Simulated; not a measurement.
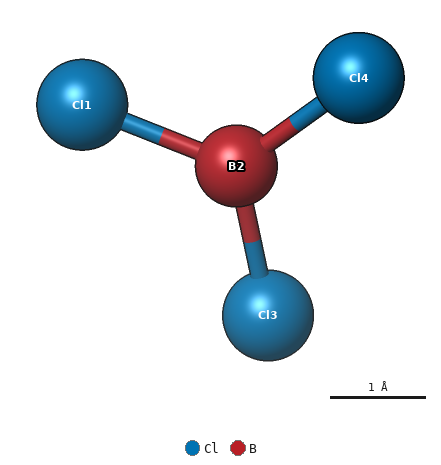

**Figure 1.** The structure (ball-and-stick view, seen at a tilt; atoms are numbered from 1 in the order of the input).

BCl3: frequency calculation

- system: BCl3, SMILES ClB(Cl)Cl
- method: HF/cc-pVTZ, RHF

The geometry was optimised with HF/cc-pVTZ. Figures and captions count atoms from 1; the log counts them from 0 in places.

### Input
```yaml
crystal:
  periodic: [false, false, false]
  atoms:
    - {symbol: Cl, position_ang: [-0.259284, 0.519211, 1.647144]}
    - {symbol: B, position_ang: [-0.000041, -0.000022, 0.000004]}
    - {symbol: Cl, position_ang: [0.947066, -1.430670, -0.325745]}
    - {symbol: Cl, position_ang: [-0.687751, 0.911471, -1.321394]}
basis:
  gaussian:
    orbitals: cc-pVTZ
hamiltonian:
  xc: hf
phonons:
  temperatures: {t_min: 298.15, t_max: 298.15, t_step: 1}
```

Run as:
```bash
dft run molecule.yaml --threads 1 --pin off --max-ram 3480MiB --events-out events.jsonl --progress --plain --runs-dir runs
```

### What the program printed
```
Functional definition: HF
  name "HF"
  exchange = exact_x
  correlation = 0
869 factors; integrals over basis functions are off by at most 2.1e-4 eV
mean field evaluation 1: about -38186.1907 eV, gradient 1.9e1 eV
mean field evaluation 2: about -38186.4290 eV, gradient 2.0e1 eV
mean field evaluation 4: about -38187.7566 eV, gradient 2.2e0 eV
mean field evaluation 8: about -38187.7902 eV, gradient 1.1e-1 eV
mean field -38187.79030507 eV, -1403.3754090973 hartree, gradient 7.0e-5 eV, S^2 0.000000; 0 other end points of the search recorded, 0 dependent functions left out
the calculation of the forces begins
reference -38187.79030507 eV, -1403.3754090973 hartree; 28, 28 occupied and 104, 104 virtual orbitals, 869 factors
these checks for a lower state are left out or cut short: stability, starts, cluster_reference, orbital_swaps, neighbouring_geometries, increment
869 factors; integrals over basis functions are off by at most 2.1e-4 eV
mean field evaluation 16: about -38187.7808 eV, gradient 1.9e0 eV
mean field -38187.79029738 eV, -1403.3754088148 hartree, gradient 6.8e-7 eV, S^2 0.000000; 0 other end points of the search recorded, 0 dependent functions left out
the calculation of the forces begins
reference -38187.79029738 eV, -1403.3754088148 hartree; 28, 28 occupied and 104, 104 virtual orbitals, 869 factors
these checks for a lower state are left out or cut short: stability, starts, cluster_reference, orbital_swaps, neighbouring_geometries, increment
869 factors; integrals over basis functions are off by at most 2.1e-4 eV
mean field evaluation 32: about -38187.7903 eV, gradient 8.2e-7 eV
mean field -38187.79029889 eV, -1403.3754088703 hartree, gradient 6.8e-7 eV, S^2 0.000000; 0 other end points of the search recorded, 0 dependent functions left out
the calculation of the forces begins
reference -38187.79029889 eV, -1403.3754088703 hartree; 28, 28 occupied and 104, 104 virtual orbitals, 869 factors
these checks for a lower state are left out or cut short: stability, starts, cluster_reference, orbital_swaps, neighbouring_geometries, increment
869 factors; integrals over basis functions are off by at most 2.1e-4 eV
mean field -38187.79029127 eV, -1403.3754085903 hartree, gradient 6.8e-7 eV, S^2 0.000000; 0 other end points of the search recorded, 0 dependent functions left out
the calculation of the forces begins
reference -38187.79029127 eV, -1403.3754085903 hartree; 28, 28 occupied and 104, 104 virtual orbitals, 869 factors
these checks for a lower state are left out or cut short: stability, starts, cluster_reference, orbital_swaps, neighbouring_geometries, increment
869 factors; integrals over basis functions are off by at most 2.1e-4 eV
mean field -38187.79029009 eV, -1403.3754085468 hartree, gradient 6.8e-7 eV, S^2 0.000000; 0 other end points of the search recorded, 0 dependent functions left out
the calculation of the forces begins
reference -38187.79029009 eV, -1403.3754085468 hartree; 28, 28 occupied and 104, 104 virtual orbitals, 869 factors
these checks for a lower state are left out or cut short: stability, starts, cluster_reference, orbital_swaps, neighbouring_geometries, increment
869 factors; integrals over basis functions are off by at most 2.1e-4 eV
mean field evaluation 64: about -38187.7902 eV, gradient 6.4e-4 eV
mean field -38187.79023645 eV, -1403.3754065755 hartree, gradient 6.8e-7 eV, S^2 0.000000; 0 other end points of the search recorded, 0 dependent functions left out
the calculation of the forces begins
reference -38187.79023645 eV, -1403.3754065755 hartree; 28, 28 occupied and 104, 104 virtual orbitals, 869 factors
these checks for a lower state are left out or cut short: stability, starts, cluster_reference, orbital_swaps, neighbouring_geometries, increment
869 factors; integrals over basis functions are off by at most 2.1e-4 eV
mean field -38187.79023128 eV, -1403.3754063855 hartree, gradient 6.8e-7 eV, S^2 0.000000; 0 other end points of the search recorded, 0 dependent functions left out
the calculation of the forces begins
reference -38187.79023128 eV, -1403.3754063855 hartree; 28, 28 occupied and 104, 104 virtual orbitals, 869 factors
these checks for a lower state are left out or cut short: stability, starts, cluster_reference, orbital_swaps, neighbouring_geometries, increment
869 factors; integrals over basis functions are off by at most 2.1e-4 eV
mean field -38187.79025443 eV, -1403.3754072364 hartree, gradient 6.8e-7 eV, S^2 0.000000; 0 other end points of the search recorded, 0 dependent functions left out
the calculation of the forces begins
reference -38187.79025443 eV, -1403.3754072364 hartree; 28, 28 occupied and 104, 104 virtual orbitals, 869 factors
these checks for a lower state are left out or cut short: stability, starts, cluster_reference, orbital_swaps, neighbouring_geometries, increment
869 factors; integrals over basis functions are off by at most 2.1e-4 eV
mean field evaluation 96: about -38187.7902 eV, gradient 3.6e-2 eV
mean field -38187.79025224 eV, -1403.3754071558 hartree, gradient 6.8e-7 eV, S^2 0.000000; 0 other end points of the search recorded, 0 dependent functions left out
the calculation of the forces begins
reference -38187.79025224 eV, -1403.3754071558 hartree; 28, 28 occupied and 104, 104 virtual orbitals, 869 factors
these checks for a lower state are left out or cut short: stability, starts, cluster_reference, orbital_swaps, neighbouring_geometries, increment
869 factors; integrals over basis functions are off by at most 2.1e-4 eV
mean field -38187.79021220 eV, -1403.3754056844 hartree, gradient 6.8e-7 eV, S^2 0.000000; 0 other end points of the search recorded, 0 dependent functions left out
the calculation of the forces begins
reference -38187.79021220 eV, -1403.3754056844 hartree; 28, 28 occupied and 104, 104 virtual orbitals, 869 factors
these checks for a lower state are left out or cut short: stability, starts, cluster_reference, orbital_swaps, neighbouring_geometries, increment
869 factors; integrals over basis functions are off by at most 2.1e-4 eV
mean field -38187.79021151 eV, -1403.3754056593 hartree, gradient 6.8e-7 eV, S^2 0.000000; 0 other end points of the search recorded, 0 dependent functions left out
the calculation of the forces begins
reference -38187.79021151 eV, -1403.3754056593 hartree; 28, 28 occupied and 104, 104 virtual orbitals, 869 factors
these checks for a lower state are left out or cut short: stability, starts, cluster_reference, orbital_swaps, neighbouring_geometries, increment
869 factors; integrals over basis functions are off by at most 2.1e-4 eV
mean field evaluation 128: about -38187.7808 eV, gradient 1.8e0 eV
mean field -38187.79027924 eV, -1403.3754081481 hartree, gradient 6.8e-7 eV, S^2 0.000000; 0 other end points of the search recorded, 0 dependent functions left out
the calculation of the forces begins
reference -38187.79027924 eV, -1403.3754081481 hartree; 28, 28 occupied and 104, 104 virtual orbitals, 869 factors
these checks for a lower state are left out or cut short: stability, starts, cluster_reference, orbital_swaps, neighbouring_geometries, increment
869 factors; integrals over basis functions are off by at most 2.1e-4 eV
mean field -38187.79027689 eV, -1403.3754080619 hartree, gradient 6.8e-7 eV, S^2 0.000000; 0 other end points of the search recorded, 0 dependent functions left out
the calculation of the forces begins
reference -38187.79027689 eV, -1403.3754080619 hartree; 28, 28 occupied and 104, 104 virtual orbitals, 869 factors
these checks for a lower state are left out or cut short: stability, starts, cluster_reference, orbital_swaps, neighbouring_geometries, increment
869 factors; integrals over basis functions are off by at most 2.1e-4 eV
mean field evaluation 160: about -38187.7903 eV, gradient 6.8e-7 eV
mean field -38187.79027058 eV, -1403.3754078300 hartree, gradient 6.8e-7 eV, S^2 0.000000; 0 other end points of the search recorded, 0 dependent functions left out
the calculation of the forces begins
reference -38187.79027058 eV, -1403.3754078300 hartree; 28, 28 occupied and 104, 104 virtual orbitals, 869 factors
these checks for a lower state are left out or cut short: stability, starts, cluster_reference, orbital_swaps, neighbouring_geometries, increment
869 factors; integrals over basis functions are off by at most 2.1e-4 eV
mean field -38187.79027403 eV, -1403.3754079567 hartree, gradient 6.8e-7 eV, S^2 0.000000; 0 other end points of the search recorded, 0 dependent functions left out
the calculation of the forces begins
reference -38187.79027403 eV, -1403.3754079567 hartree; 28, 28 occupied and 104, 104 virtual orbitals, 869 factors
Total energy: -38187.79030507 eV, -1403.3754090973 hartree
Atom 0 at    -0.259284     0.519211     1.647144 Å, force    -0.000321     0.000268     0.001003 eV/Å
Atom 1 at    -0.000041    -0.000022     0.000004 Å, force     0.000458     0.000189    -0.000041 eV/Å
Atom 2 at     0.947066    -1.430670    -0.325745 Å, force     0.000441    -0.000960    -0.000191 eV/Å
Atom 3 at    -0.687751     0.911471    -1.321394 Å, force    -0.000578     0.000503    -0.000772 eV/Å
Dipole moment:    -0.000022    -0.000006     0.000002 e Å
Vibrations: 266.32 266.32 485.73 485.76 996.19 996.20 cm⁻¹, zero-point energy 0.216757 eV
```

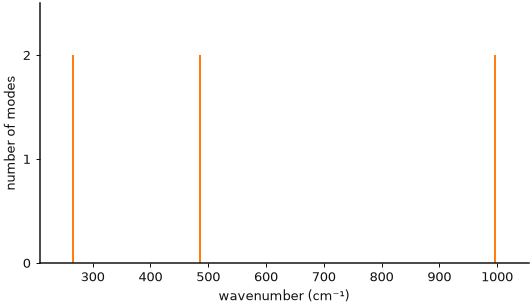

**Figure 2.** Harmonic vibrational wavenumbers from the force constants; neighbouring modes closer than 3 cm⁻¹ are counted in one stick. 6 modes from 266 to 996 cm⁻¹, none imaginary.

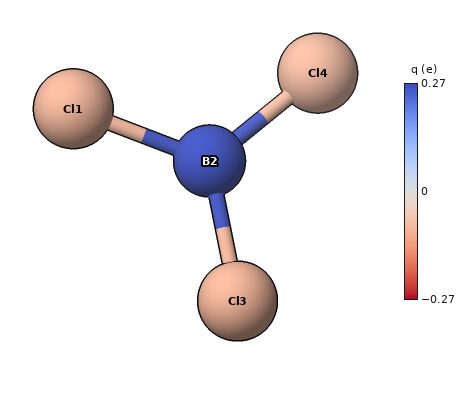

**Figure 3.** Mulliken charges, as the colour of each atom (ball-and-stick view, seen at a tilt; atoms are numbered from 1 in the order of the input). By element: Cl −0.09 and B +0.26 e.

### Results in brief

```json
{"quantity": "outcome", "value": "converged"}
{"quantity": "total energy", "value": "−1403.375409 hartree"}
{"quantity": "basis functions", "value": "132"}
{"quantity": "largest force", "value": "0.001 eV/Å"}
{"quantity": "zero-point energy", "value": "0.007966 hartree"}
{"quantity": "dipole moment", "value": "0.00 D"}
{"quantity": "wavenumbers, lowest and highest", "value": "266 and 996 cm⁻¹"}
{"quantity": "hardware", "value": "1 thread of Arm Neoverse V1, 24 GiB of memory available, shared host"}
{"quantity": "wall time", "value": "38 s"}
{"quantity": "peak memory", "value": "0.24 GiB"}
```
